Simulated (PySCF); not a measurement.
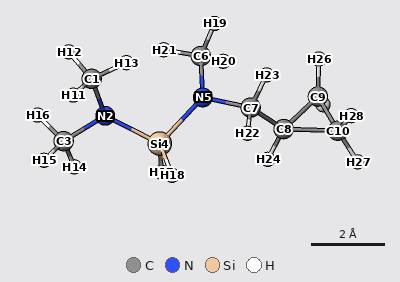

This is the input geometry for a relaxation of C7H18N2Si. The picture is a ball-and-stick view, seen face on.

The start comes from GFN2-xTB. Its atoms were then displaced at random by about 0.01 Å.

All numbers below come from PBE0-D3(BJ)/def2-SVP geometry optimisation, gas phase (PySCF).

```xyz
28

C     3.0671    0.0397    0.9232
N     2.4948   -0.0629   -0.4119
C     3.5098   -0.1658   -1.4161
Si    0.9900    0.5909   -0.8071
N    -0.1091    0.0520    0.4296
C    -0.1653   -1.3296    0.8150
C    -1.3323    0.7614    0.6767
C    -2.4310    0.3979   -0.2971
C    -3.4647   -0.6449    0.0812
C    -3.8640    0.7904    0.0088
H     3.6971    0.9357    1.0129
H     3.6399   -0.8244    1.1736
H     2.2102    0.1784    1.6272
H     3.0645   -0.2888   -2.3810
H     4.1607    0.7208   -1.4322
H     4.1691   -1.0116   -1.1871
H     0.6997    0.0976   -2.1644
H     0.8249    2.0609   -0.7807
H    -0.4161   -1.4267    1.8815
H    -0.9357   -1.8808    0.2469
H     0.7941   -1.7885    0.6382
H    -1.1301    1.8132    0.5775
H    -1.6665    0.5747    1.6815
H    -2.1221    0.4392   -1.3297
H    -3.7974   -1.3284   -0.7088
H    -3.4125   -1.0983    1.0358
H    -4.4889    1.1049   -0.8013
H    -4.0507    1.3128    0.9401
```

What does the optimiser find from here?

Answer. The atom that moves furthest after the best rigid fit is H27 (0.54 Å). By element the largest moves are H 0.54 Å, C 0.43 Å, N 0.35 Å, Si 0.17 Å. Some distances before and after: N2–Si4 1.688 → 1.733 Å, C1–H12 1.066 → 1.106 Å, C9–H26 1.058 → 1.094 Å, C7–H23 1.075 → 1.110 Å. Among the angles between lasting bonds that change: C3–N2–Si4 119.7° → 123.7°, H12–C1–H13 111.4° → 107.4°, N2–C1–H13 106.6° → 110.1°. After 10 geometry steps the energy has fallen by 0.336 eV. The run took 6.9 min on 1 thread of Arm Neoverse V1, with other jobs on the host.

Step by step:

| step | E − E(0), eV |
| --- | --- |
| 0 | 0.0000 |
| 1 | -0.2865 |
| 2 | -0.3061 |
| 3 | -0.3153 |
| 4 | -0.3242 |
| 5 | -0.3305 |
| 6 | -0.3326 |
| 7 | -0.3343 |
| 8 | -0.3350 |
| 9 | -0.3357 |
| 10 | -0.3359 |

The structure at the end:

```xyz
28

C     2.9708    0.3110    1.0110
N     2.6079    0.0958   -0.3659
C     3.6947   -0.3125   -1.2146
Si    1.0622    0.6060   -0.9601
N    -0.1729   -0.0143    0.0868
C    -0.2112   -1.4222    0.4023
C    -1.3288    0.7553    0.4822
C    -2.6055    0.4210   -0.2561
C    -3.5223   -0.6567    0.2456
C    -3.9298    0.7825    0.3466
H     3.7058    1.1318    1.1362
H     3.4174   -0.5987    1.4552
H     2.0768    0.5608    1.6027
H     3.3363   -0.4986   -2.2379
H     4.4993    0.4481   -1.2752
H     4.1600   -1.2477   -0.8472
H     1.0464    0.1084   -2.3751
H     0.8085    2.0849   -0.9689
H    -0.4442   -1.5798    1.4724
H    -0.9623   -1.9831   -0.1845
H     0.7754   -1.8712    0.2104
H    -1.0998    1.8238    0.3333
H    -1.5096    0.6246    1.5695
H    -2.5239    0.5188   -1.3448
H    -4.0284   -1.2942   -0.4843
H    -3.2422   -1.1720    1.1692
H    -4.7185    1.1510   -0.3140
H    -3.9263    1.2469    1.3377
```

After the run, drawn alike:

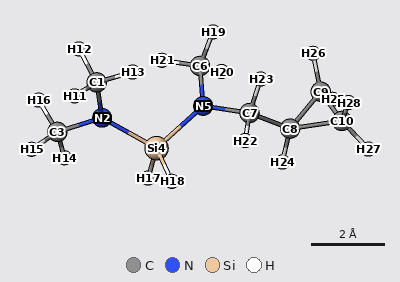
